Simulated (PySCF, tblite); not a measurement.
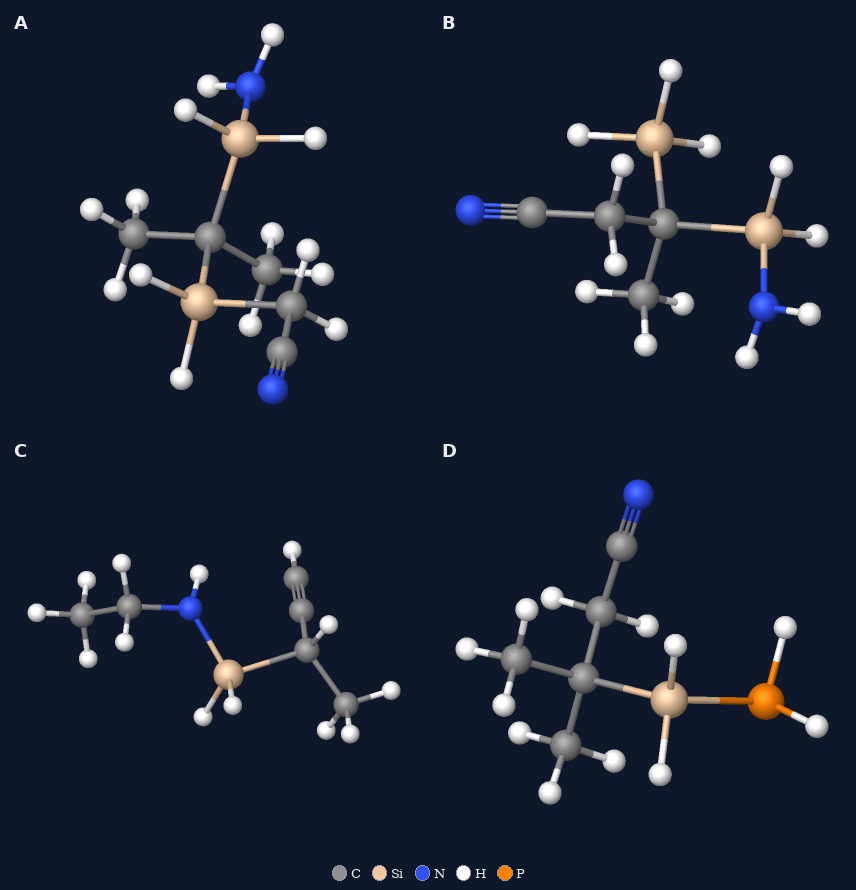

Simulated data, not a measurement (program: PySCF and tblite).

```xyz
20
charge 0, multiplicity 1
C    -0.4799    0.0170   -1.4943
C    -0.2182    0.1502    0.0078
Si   -1.4399    1.4200    0.7502
C    -0.4209   -1.2260    0.6707
C    -1.7437   -1.7456    0.4594
N    -2.7970   -2.1535    0.2741
Si    1.5904    0.6918    0.3238
N     2.5907   -0.5632   -0.3102
H     0.1682   -0.7375   -1.9435
H    -0.3020    0.9633   -2.0028
H    -1.5114   -0.2796   -1.6885
H    -1.2187    1.4865    2.1961
H    -1.1752    2.7267    0.1470
H    -2.8158    1.0195    0.4683
H    -0.2490   -1.1578    1.7488
H     0.2926   -1.9496    0.2610
H     1.7891    2.0254   -0.2603
H     1.8892    0.6994    1.7559
H     3.5738   -0.5386   -0.0932
H     2.4725   -0.8377   -1.2731
```

**Which panel shows the molecule in this file?**

B. The file holds C4H12N2Si2, `C[C@@]([SiH3])(CC#N)[SiH2]N`.

Wall times: PySCF (20 atoms), 87 s, on one thread of Arm Neoverse N1. The hosts were shared with other jobs.
